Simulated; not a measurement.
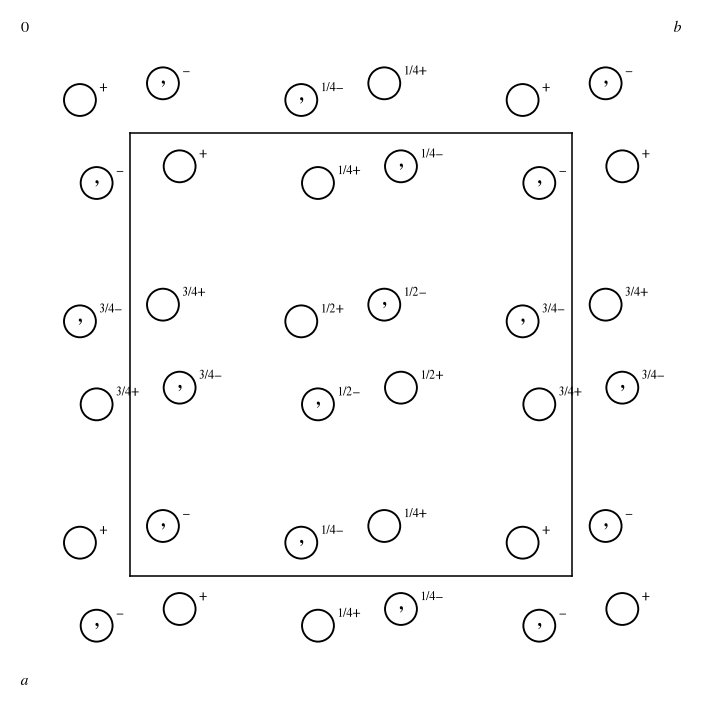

General positions of a space group, projected down c, computed from the operations of a computed or model structure of composition AgIO4.

A circle is a general position, a comma marks the mirror image, + and − with a fraction give the height (along the projection axis: ½+ is ½ plus the coordinate, − is its negative), and a split circle stands for two positions above each other.

### Identify the space group.

I4_1/a (No. 88, origin choice 1); body-centred tetragonal, point group 4/m, 16 general positions a cell.

### Write the general positions (in any order).

For each centring vector (0, 0, 0), (1/2, 1/2, 1/2):
x, y, z; −y, x+1/2, z+1/4; −x+1/2, −y+1/2, z+1/2; y+1/2, −x, z+3/4; −x, −y+1/2, −z+1/4; y, −x, −z; x+1/2, y, −z+3/4; −y+1/2, x+1/2, −z+1/2

The calculation behind this (12 atoms in its input) took 3.2 min of wall time on 2 threads of Arm Neoverse V1. The host was shared with other jobs. The program was a development build.
